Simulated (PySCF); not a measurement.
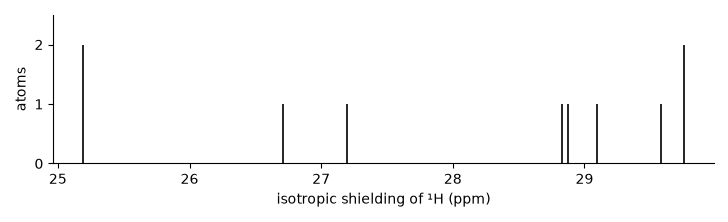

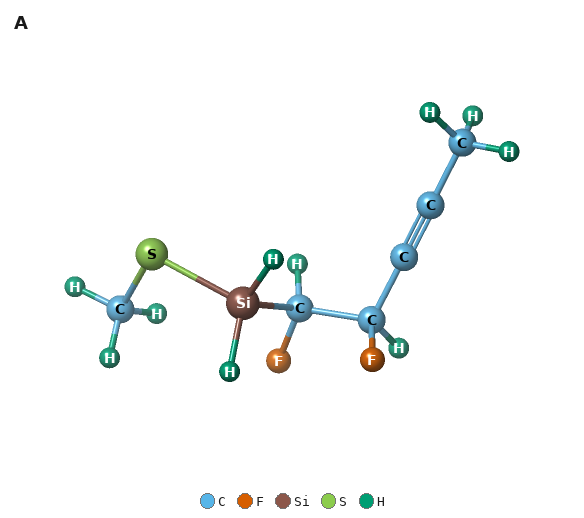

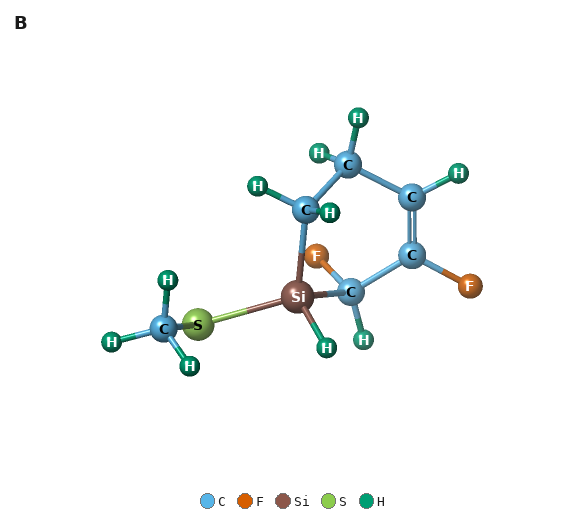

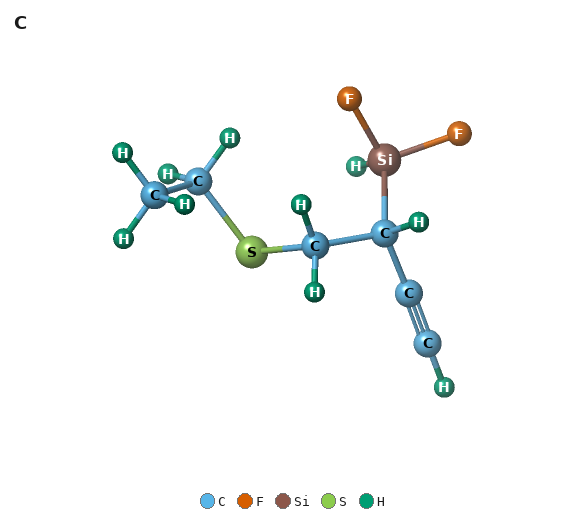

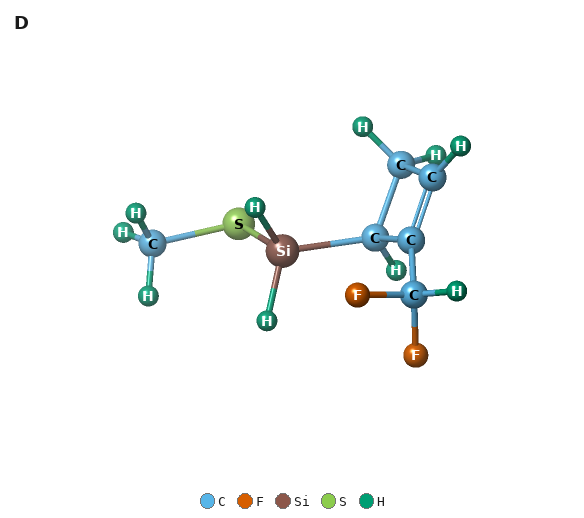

The sticks are computed shieldings of one of the molecules, for one fixed geometry (GFN2-xTB) with near-equal lines merged to their mean. Low shielding means a high chemical shift. Method: GIAO PBE0/pcSseg-1 NMR shielding, non-relativistic, gas phase (PySCF 2.14.0).

**Match the spectrum to a structure.**

D, `CS[SiH2][C@H]1CC=C1C(F)F`. Its 10 H atoms give lines at 25.19 (2 atoms), 26.71, 27.20, 28.83, 28.88, 29.10, 29.58, 29.75 (2 atoms) ppm.

The geometry is semi-empirical. Around Si such bond lengths and angles can be off by a tenth of an ångström or more and by several degrees, and values that hang on the shape move with them.

Cost: 4 timed runs behind this (PBE0/pcSseg-1 NMR shielding; inputs of 20 atoms) took 98 s to 2 min of wall time each, on one thread of Arm Neoverse N1. The hosts were shared, so the times are rough.
